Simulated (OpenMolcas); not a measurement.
**Single-point calculation, with input and output: P2H2 (charge +1)**

- system: P2H2 (phosphanylidenephosphane), charge +1, multiplicity 2
- method: HF/STO-3G, UHF (OpenMolcas 26.06)

The geometry is that of the parent species in another charge or spin state. The geometry comes from this level: GFN2-xTB.

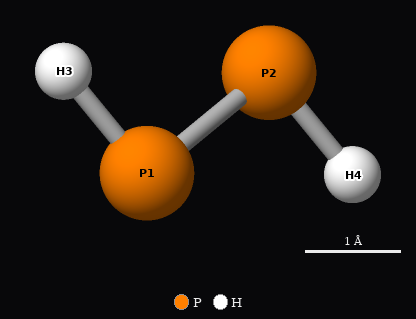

**Figure 1.** The input geometry (ball-and-stick view, seen at a tilt; atoms are numbered from 1 in the order of the input). Bond lengths as drawn: H–P 1.40 Å and P–P 2.02 Å.

Input:
```
* H2P2 Hartree-Fock

&gateway
 baslib=$CurrDir
 coord
 4
 angstrom
 P       -0.024370      -1.003630       0.088350
 P        0.024420       1.003540      -0.088260
 H        1.037260      -1.067570       1.003320
 H       -1.037310       1.067660      -1.003410
 basis=STO-3G
 group=NoSym

&seward

&scf
 uhf
 charge=1
 spin=2
 thresholds=1e-10 1e-07 1e-07 1e-05
 prorbitals=1 1
```

Hardware: 1 thread of Arm Neoverse V1, 24 GiB of memory available, shared host.

Run as:
```bash
export MOLCAS_MEM=1860
pymolcas calc.input > calc.log
```

Output:
```
--- Start Module: gateway ---

                                              &GATEWAY

                       available to each process: 1.9 GB of memory, 1 thread

 Basis Set     1 Label: P.STO-3G
 Basis set is read from library:.
 basistype.tbl is not found

 Basis Set     2 Label: H.STO-3G
 Basis set is read from library:.
 basistype.tbl is not found

++    Symmetry information:
      ---------------------

                    Character Table for C1

                             E
                    a        1  x, y, xy, Rz, z, xz, Ry, yz, Rx, I
--

++    Basis set information:
      ----------------------

      Basis set label: P.STO-3G.........

      Electronic valence basis set:
      ------------------
      Associated Effective Charge  15.000000 au
      Associated Actual Charge     15.000000 au
      Nuclear Model: Point charge

      Shell  nPrim  nBasis  Cartesian Spherical Contaminant
         s       9       3        X
         p       6       2        X

      Basis set label: H.STO-3G.........

      Electronic valence basis set:
      ------------------
      Associated Effective Charge   1.000000 au
      Associated Actual Charge      1.000000 au
      Nuclear Model: Point charge

      Shell  nPrim  nBasis  Cartesian Spherical Contaminant
         s       3       1        X
--

++    Molecular structure info:
      -------------------------

                    ************************************************
                    **** Cartesian Coordinates / bohr, angstrom ****
                    ************************************************

     Center  Label                x              y              z                     x              y              z
        1      P1              -0.046053      -1.896586       0.166957             -0.024370      -1.003630       0.088350
        2      P2               0.046147       1.896416      -0.166787              0.024420       1.003540      -0.088260
        3      H3               1.960137      -2.017415       1.896000              1.037260      -1.067570       1.003320
        4      H4              -1.960232       2.017585      -1.896170             -1.037310       1.067660      -1.003410

                    ***************************************
                    *    InterNuclear Distances / bohr    *
                    ***************************************

               1 P1            2 P2            3 H3            4 H4
    1 P1       0.000000
    2 P2       3.808772        0.000000
    3 H3       2.651224        4.820427        0.000000
    4 H4       4.820924        2.651604        6.784620        0.000000

                    *******************************************
                    *    InterNuclear Distances / angstrom    *
                    *******************************************

               1 P1            2 P2            3 H3            4 H4
    1 P1       0.000000
    2 P2       2.015516        0.000000
    3 H3       1.402967        2.550860        0.000000
    4 H4       2.551123        1.403168        3.590266        0.000000
--

            Nuclear Potential Energy             76.75945648 au

--- Stop Module: gateway /rc=_RC_ALL_IS_WELL_ ---

--- Start Module: seward ---

                                              &SEWARD

                       available to each process: 1.9 GB of memory, 1 thread

               SEWARD will generate:
                  Multipole Moment integrals up to order  2
                  Kinetic Energy integrals
                  Nuclear Attraction integrals (point charge)
                  One-Electron Hamiltonian integrals
                  Velocity integrals
                  Orbital angular momentum around (  0.0000  -0.0001   0.0001 )
                  Velocity quadrupole around (  0.0000  -0.0001   0.0001 )
                  Two-Electron Repulsion integrals

                   Integrals are discarded if absolute value <: 1.00E-14
                   Integral cutoff threshold is set to       <: 1.00E-16

            Nuclear Potential Energy             76.75945648 au

      Basis set specifications :
      Symmetry species         a
      Basis functions           20

--- Stop Module: seward /rc=_RC_ALL_IS_WELL_ ---

--- Start Module: scf ---

                                                &SCF

                       available to each process: 1.9 GB of memory, 1 thread

++    Input section:
      --------------

      Header of the integral files:

      Cartesian coordinates in angstrom:
      -----------------------------------------------------
      No.  Label        X            Y            Z
      -----------------------------------------------------
       1   P1        -0.02437000  -1.00363000   0.08835000
       2   P2         0.02442000   1.00354000  -0.08826000
       3   H3         1.03726000  -1.06757000   1.00332000
       4   H4        -1.03731000   1.06766000  -1.00341000
      -----------------------------------------------------
      Nuclear repulsion energy =   76.75945648
--

++    Orbital specifications:
      -----------------------

      Symmetry species               1
                                     a
      Frozen orbitals                0
      Start temperature = 0.500
      End temperature   = 0.010
      Temperature Factor= 0.460
      Deleted orbitals               0
      Total number of orbitals      20
      Number of basis functions     20
--

      Molecular charge                           1.000

++    Optimization specifications:
      ----------------------------

      SCF Algorithm: Conventional USCF
      D(i)-D(i-1) density differences are used
      Number of density matrices in core                 5
      Maximum number of NDDO SCF iterations            400
      Maximum number of HF SCF iterations              400
      Threshold for SCF energy change             1.00E-10
      Threshold for density matrix                1.00E-07
      Threshold for Fock matrix                   1.00E-07
      Threshold for linear dependence             1.00E-09
      Threshold at which DIIS is turned on        1.50E-01
      Maximum depth in the DIIS procedure                5
      Maximum depth in the BFGS Hessian update          30
      Threshold at which QNR/C2DIIS is turned on  7.50E-02
      Threshold for Norm(delta) (QNR/C2DIIS)      1.00E-05
      All orbitals punched on: UHFORB
--

      Input vectors read from INPORB
      Orbital file label: *Guess orbitals

++ Convergence information
                               UHF SCF        iterations: Energy and convergence statistics

Iter     Tot. SCF        One-elec.       Two-elec.     Energy      Max Dij or  Max Fij      DNorm      TNorm      AccCon     Time
         Energy          Energy          Energy        Change      Delta Norm                                                in Sec.
   1  -671.626582801 -1079.591683838   331.205644560   0.00E+00    6.45E-02*   1.52E+00*    8.94E+00   9.70E+01   None         0.
   2  -673.361813917 -1083.119750216   332.998479822  -1.74E+00*   3.84E-02*   3.62E-02*    3.35E+00   9.73E+01   EDIIS        0.
   3  -674.307026058 -1082.296192895   331.229710360  -9.45E-01*   2.36E-02*   1.11E-02*    2.22E+00   9.70E+01   EDIIS        0.
   4  -674.580532817 -1082.023215833   330.683226539  -2.74E-01*   2.86E-02*   1.38E-02*    1.09E+00   9.70E+01   EDIIS        0.
   5  -674.644855679 -1082.012945326   330.608633169  -6.43E-02*   1.00E-02*   6.07E-03*    6.70E-01   9.70E+01   EDIIS        0.
   6  -674.715077305 -1081.906548746   330.432014964  -7.02E-02*   3.44E-02*   1.36E-02*    8.75E-01   9.70E+01   EDIIS        0.
   7  -674.716111589 -1081.924138840   330.448570774  -1.03E-03*   1.60E-02*   6.56E-03*    1.28E-01   9.70E+01   EDIIS        0.

       Fermi aufbau procedure completed!
      nOcc(alpha)=   16
      nOcc(beta) =   15

   8  -674.716279291 -1081.924703051   330.448967282  -1.68E-04*   2.95E-03*   6.05E-03*    5.52E-02   9.70E+01   c2DIIS       0.
   9  -674.716338825 -1081.924219951   330.448424648  -5.95E-05*   3.20E-03*   6.27E-04*    1.16E-02   9.70E+01   QNRc2DIIS    0.
  10  -674.716342616 -1081.924165724   330.448366630  -3.79E-06*   6.48E-03*   4.13E-04*    6.41E-03   9.70E+01   QNRc2DIIS    0.
  11  -674.716345835 -1081.924264159   330.448461846  -3.22E-06*   8.01E-04*   1.13E-04*    1.24E-02   9.70E+01   QNRc2DIIS    0.
  12  -674.716345921 -1081.924276938   330.448474539  -8.56E-08*   3.22E-05*   7.61E-06*    1.69E-03   9.70E+01   QNRc2DIIS    0.
  13  -674.716345921 -1081.924264187   330.448461788  -3.97E-10*   3.97E-05*   3.96E-06*    7.04E-05   9.70E+01   QNRc2DIIS    0.
  14  -674.716345922 -1081.924252386   330.448449987  -2.03E-10*   3.36E-05*   2.95E-06*    8.19E-05   9.70E+01   QNRc2DIIS    0.
  15  -674.716345922 -1081.924256330   330.448453931  -1.15E-10*   2.67E-05*   3.08E-06*    5.58E-05   9.70E+01   QNRc2DIIS    0.
  16  -674.716345922 -1081.924256618   330.448454219  -9.07E-11    2.70E-05*   3.19E-06*    4.27E-05   9.70E+01   QNRc2DIIS    0.
  17  -674.716345922 -1081.924256689   330.448454290  -9.42E-11    3.53E-05*   3.30E-06*    4.31E-05   9.70E+01   QNRc2DIIS    0.
  18  -674.716345922 -1081.924258197   330.448455798   9.65E-11*   1.45E-05*   3.17E-06*    6.06E-05   9.70E+01   QNRc2DIIS    0.
  19  -674.716345922 -1081.924258073   330.448455674  -5.41E-11    1.27E-05*   3.23E-06*    2.33E-05   9.70E+01   QNRc2DIIS    0.
  20  -674.716345922 -1081.924258215   330.448455816  -4.98E-11    9.61E-06    3.28E-06*    2.01E-05   9.70E+01   QNRc2DIIS    0.
  21  -674.716345922 -1081.924258274   330.448455875  -3.73E-11    6.46E-06    3.32E-06*    1.52E-05   9.70E+01   QNRc2DIIS    0.
  22  -674.716345922 -1081.924258325   330.448455926  -2.64E-11    2.48E-06    3.35E-06*    1.03E-05   9.70E+01   QNRc2DIIS    0.
  23  -674.716345922 -1081.924258374   330.448455975  -9.55E-12    9.11E-06    3.36E-06*    4.38E-06   9.70E+01   QNRc2DIIS    0.
  24  -674.716345922 -1081.924258382   330.448455982  -3.68E-11    8.15E-06    3.40E-06*    1.44E-05   9.70E+01   QNRc2DIIS    0.
  25  -674.716345922 -1081.924258392   330.448455993  -3.30E-11    7.28E-06    3.43E-06*    1.29E-05   9.70E+01   QNRc2DIIS    0.
  26  -674.716345922 -1081.924258398   330.448455998  -2.96E-11    6.83E-06    3.46E-06*    1.15E-05   9.70E+01   QNRc2DIIS    0.
  27  -674.716345922 -1081.924258401   330.448456002  -2.86E-11    6.91E-06    3.49E-06*    1.08E-05   9.70E+01   QNRc2DIIS    0.
  28  -674.716345922 -1081.924258403   330.448456004  -2.90E-11    7.83E-06    3.52E-06*    1.09E-05   9.70E+01   QNRc2DIIS    0.
  29  -674.716345922 -1081.924258405   330.448456005  -3.30E-11    7.59E-06    3.55E-06*    1.24E-05   9.70E+01   QNRc2DIIS    0.
  30  -674.716345922 -1081.924258406   330.448456006  -3.29E-11    7.49E-06    3.59E-06*    1.20E-05   9.70E+01   QNRc2DIIS    0.
  31  -674.716345922 -1081.924258406   330.448456007  -3.19E-11    7.53E-06    3.62E-06*    1.18E-05   9.70E+01   QNRc2DIIS    0.
  32  -674.716345922 -1081.924258407   330.448456007  -3.25E-11    7.67E-06    3.65E-06*    1.19E-05   9.70E+01   QNRc2DIIS    0.
  33  -674.716345922 -1081.924258408   330.448456008  -3.35E-11    7.82E-06    3.68E-06*    1.21E-05   9.70E+01   QNRc2DIIS    0.
  34  -674.716345922 -1081.924258408   330.448456009  -3.44E-11    8.79E-04*   3.71E-06*    1.24E-05   9.70E+01   QNRc2DIIS    0.
  35  -674.716345920 -1081.924258384   330.448455986   1.94E-09*   2.72E-07    3.32E-08     1.39E-03   9.70E+01   QNRc2DIIS    0.
  36  -674.716345920 -1081.924258378   330.448455981   2.27E-13*   1.13E-07    1.78E-08     4.92E-07   9.70E+01   QNRc2DIIS    0.
  37  -674.716345920 -1081.924258378   330.448455981  -2.27E-13    6.41E-07    1.47E-08     1.79E-07   9.70E+01   QNRc2DIIS    0.

       Convergence after  37 Iterations
--

 *****************************************************************************************************************************
 *                                             SCF/KS-DFT Program, Final results                                             *
 *                                                       Final Results                                                       *
 *****************************************************************************************************************************

::    Total SCF energy                               -674.7163459204
      One-electron energy                           -1081.9242583785
      Two-electron energy                             330.4484559808
      Nuclear repulsion energy                         76.7594564773
      Kinetic energy (interpolated)                   665.5413219432
      Virial theorem                                    1.0137858066
      Total spin, S(S+1)                                0.7520329192
      Total spin, S                                     0.5010159435
      Max non-diagonal density matrix element           0.0000005264
      Max non-diagonal Fock matrix element              0.0000000969

      All orbitals with orbital energies smaller than  E(LUMO)+0.5 are printed

++    Molecular orbitals:
      -------------------

      Title: UHF orbitals (alpha)

      Molecular orbitals for symmetry species 1: a

          Orbital            1         2         3         4         5         6         7         8         9        10
          Energy          -79.2803  -79.2802   -7.5955   -7.5941   -5.4253   -5.4241   -5.4152   -5.4147   -5.4117   -5.4112
          Occ. No.          1.0000    1.0000    1.0000    1.0000    1.0000    1.0000    1.0000    1.0000    1.0000    1.0000

          Orbital           11        12        13        14        15        16        17        18        19        20
          Energy           -1.1908   -0.9570   -0.6971   -0.6931   -0.5742   -0.5498   -0.1760    0.1264    0.2285    0.2504
          Occ. No.          1.0000    1.0000    1.0000    1.0000    1.0000    1.0000    0.0000    0.0000    0.0000    0.0000

--

      All orbitals with orbital energies smaller than  E(LUMO)+0.5 are printed

++    Molecular orbitals:
      -------------------

      Title: UHF orbitals (beta)

      Molecular orbitals for symmetry species 1: a

          Orbital            1         2         3         4         5         6         7         8         9        10
          Energy          -79.2757  -79.2756   -7.5885   -7.5870   -5.4124   -5.4115   -5.4085   -5.4077   -5.3999   -5.3986
          Occ. No.          1.0000    1.0000    1.0000    1.0000    1.0000    1.0000    1.0000    1.0000    1.0000    1.0000

          Orbital           11        12        13        14        15        16        17        18        19        20
          Energy           -1.1279   -0.9257   -0.6854   -0.6753   -0.5333   -0.1924   -0.0314    0.1428    0.2430    0.2612
          Occ. No.          1.0000    1.0000    1.0000    1.0000    1.0000    0.0000    0.0000    0.0000    0.0000    0.0000

--

++    Molecular charges:
      ------------------

      Mulliken charges per centre and basis function type
      ---------------------------------------------------

                            P1                      P2                      H3                      H4
                     alpha        beta       alpha        beta       alpha        beta       alpha        beta
      1s           2.9267      2.9088      2.9267      2.9088      0.4914      0.5248      0.4914      0.5247
      2px          1.5392      1.3168      1.5392      1.3169      0.0000      0.0000      0.0000      0.0000
      2pz          1.5169      1.2202      1.5169      1.2201      0.0000      0.0000      0.0000      0.0000
      2py          1.5258      1.5295      1.5258      1.5295      0.0000      0.0000      0.0000      0.0000
      Total        7.5087      6.9752      7.5086      6.9753      0.4914      0.5248      0.4914      0.5247
      Total             14.4839                 14.4839                  1.0161                  1.0161

      Charge            0.5161                  0.5161                 -0.0161                 -0.0161

      Total electronic charge=   31.000000

      Total            charge=    1.000000
--

++    Molecular orbitals:
      -------------------

      Title: Natural orbitals

      Molecular orbitals for symmetry species 1: a

          Orbital            1         2         3         4         5         6         7         8         9        10
          Energy          -79.2780  -79.2779   -7.5916   -7.5904   -5.4113   -5.4121   -5.4130   -5.4100   -5.4092   -0.9429
          Occ. No.          2.0000    2.0000    2.0000    2.0000    2.0000    2.0000    2.0000    2.0000    2.0000    2.0000

          Orbital           11        12        13        14        15        16        17        18        19        20
          Energy           -0.5455   -5.4126   -0.6885   -0.9020   -0.9410   -0.3833    0.2350    0.2556    0.1350   -0.1037
          Occ. No.          2.0000    2.0000    1.9998    1.9996    1.9995    1.0000    0.0005    0.0004    0.0002    0.0000

--

++    Molecular properties:
      ---------------------

      Charge (e):
                      =    1.0000
      Dipole Moment (debye):
      Origin of the operator (angstrom)=    0.0000   -0.0000    0.0000
                   X= -2.8852E-04               Y=  3.3232E-04               Z=  5.7382E-05           Total=  4.4382E-04
      Center of Charge (angstrom)
                     X=   -0.00003664               Y=    0.00002702               Z=    0.00005411
      Quadrupole Moment (debye*angstrom):
      Origin of the operator (angstrom)=    0.0000   -0.0000    0.0000
                  XX= -2.0434E+01              XY= -2.1919E+00              XZ= -1.1920E+00              YY= -1.9882E+01
                  YZ= -1.7529E+00              ZZ= -1.9590E+01
      In traceless form (debye*angstrom)
                  XX= -6.9744E-01              XY= -3.2878E+00              XZ= -1.7880E+00              YY=  1.2968E-01
                  YZ= -2.6293E+00              ZZ=  5.6776E-01
--

--- Stop Module: scf /rc=_RC_ALL_IS_WELL_ ---
--- Module scf spent 1 second ---

.##################.
.# Happy landing! #.
.##################.

    Timing: Wall=2.04 User=1.60 System=0.43
```

Key numbers:

```tsv
quantity	value
outcome	converged
total energy	−674.716346 hartree
basis functions	20
⟨S²⟩	0.752
wall time	2.3 s
peak memory	0.37 GiB
```

The record of the run, not the program, notes: the Hartree-Fock reference is not the lowest state of its kind.
